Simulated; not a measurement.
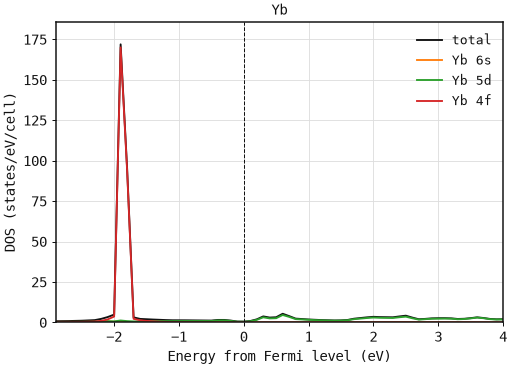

Density of states. Energies are counted from the Fermi level. The partial curves are projected on Löwdin-orthogonalised atomic shells.

System: Yb, space group P6_3/mmc, 2 atoms in the cell, hcp type.

```cif
data_structure
_symmetry_space_group_name_H-M 'P6_3/mmc'
_symmetry_Int_Tables_number 194
_cell_length_a 3.9859
_cell_length_b 3.9859
_cell_length_c 6.3740
_cell_angle_alpha 90.000
_cell_angle_beta 90.000
_cell_angle_gamma 120.000
_cell_volume 87.70
loop_
_atom_site_label
_atom_site_type_symbol
_atom_site_symmetry_multiplicity
_atom_site_Wyckoff_symbol
_atom_site_fract_x
_atom_site_fract_y
_atom_site_fract_z
_atom_site_occupancy
Yb1 Yb 2 d 0.33333 0.66667 0.75000 1
```

Method: DFT HSE06, scalar-relativistic, plane waves, PAW, no spin polarisation, 6×6×4 k mesh, 600 eV cutoff, Gaussian smearing of 0.05 eV.

Question: Metal or insulator, and how many states lie at the Fermi level?

Answer: It is a metal. The density of states at the Fermi level isn't well fixed here: it changes fast, and within 0.3 eV it runs from 0.53 to 3.7 per eV and cell.

Question: Where is the centre of the Yb 4f band?

Answer: Over the range shown, the centre of the Yb 4f weight lies 1.9 eV below the Fermi level, and the shell is essentially full.

Spin-orbit coupling is left out, which matters for Yb.

Timing: the HSE06 single point behind this (2 atoms in its input) took 7.8 min (wall time) on 4 threads (processor not recorded). The program was a development build.
